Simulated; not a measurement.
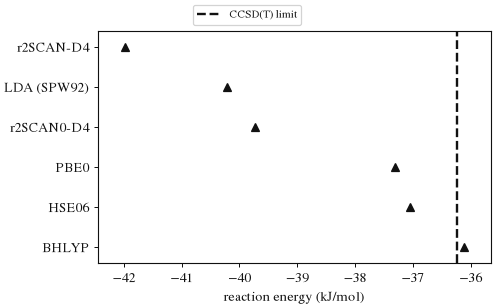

Electronic reaction energy of CH₅MgNS (C[S][Mg][NH2]) + CH₃ClSZn (C[S][Zn][Cl]) → MgNH₂Cl ([NH2][Mg][Cl]) + C₂H₆S₂Zn (C[S][Zn][S]C) (SMILES in brackets) at several levels (functionals in def2-TZVPP unless a basis is named), isolated molecules at PBE0-D4 triple-zeta geometries, minima by their frequencies, no zero-point or thermal terms. The line is frozen-core CCSD(T) at the basis limit (MP2 extrapolated from triple and quadruple zeta, plus CCSD(T) less MP2 in a smaller set). Choice of cores on heavy atoms: Zn/Cu 3s3p. No dispersion term is added to PBE0, HSE06 and BHLYP.

Which level comes closest to the line (CCSD(T) limit), and which misses most?

Answer. Closest BHLYP (−36.1 kJ/mol), against −36.2 kJ/mol; farthest r2SCAN-D4 (−42.0 kJ/mol).

Give the values.

Answer.
```tsv
level	kJ/mol	less CCSD(T) limit
r2SCAN-D4	−42.0	−5.8
LDA (SPW92)	−40.2	−4.0
r2SCAN0-D4	−39.7	−3.5
PBE0	−37.3	−1.1
HSE06	−37.1	−0.8
BHLYP	−36.1	0.1
CCSD(T) limit	−36.2	0.0
```

Caveats: no scalar relativity up to krypton; outer-core shells are correlated without core-valence functions, which makes the correlated values less sure; one conformer of each flexible molecule.
